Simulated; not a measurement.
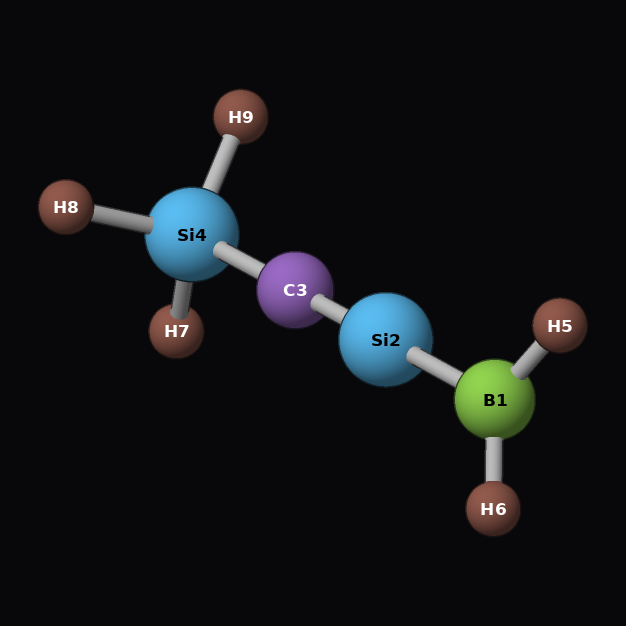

The questions are on Mulliken charges. Computed geometry: PBE0-D4/def2-TZVP optimisation. No frequency run is at hand to confirm it as a minimum. Level of theory: RKS PBE0-D4/def2-TZVP.

Question: Which atom carries the highest charge (most positive or least negative)?

Answer: Si4 (0.16 e).

Question: And the lowest?

Answer: C3 (−0.22 e).

Give the Mulliken charges atom by atom.

| atom | value (e) |
| --- | --- |
| B1 | −0.04 |
| Si2 | 0.03 |
| C3 | −0.22 |
| Si4 | 0.16 |
| H5 | 0.07 |
| H6 | 0.07 |
| H7 | −0.02 |
| H8 | −0.02 |
| H9 | −0.02 |

Mulliken values depend strongly on the basis set and can even reverse the polarity of a bond.

Time and hardware: the PBE0-D4/def2-TZVP relaxation behind this (9 atoms in its input) needed 30 s of wall time on 2 threads of Arm Neoverse V2. The host was shared, and the program was a development build.
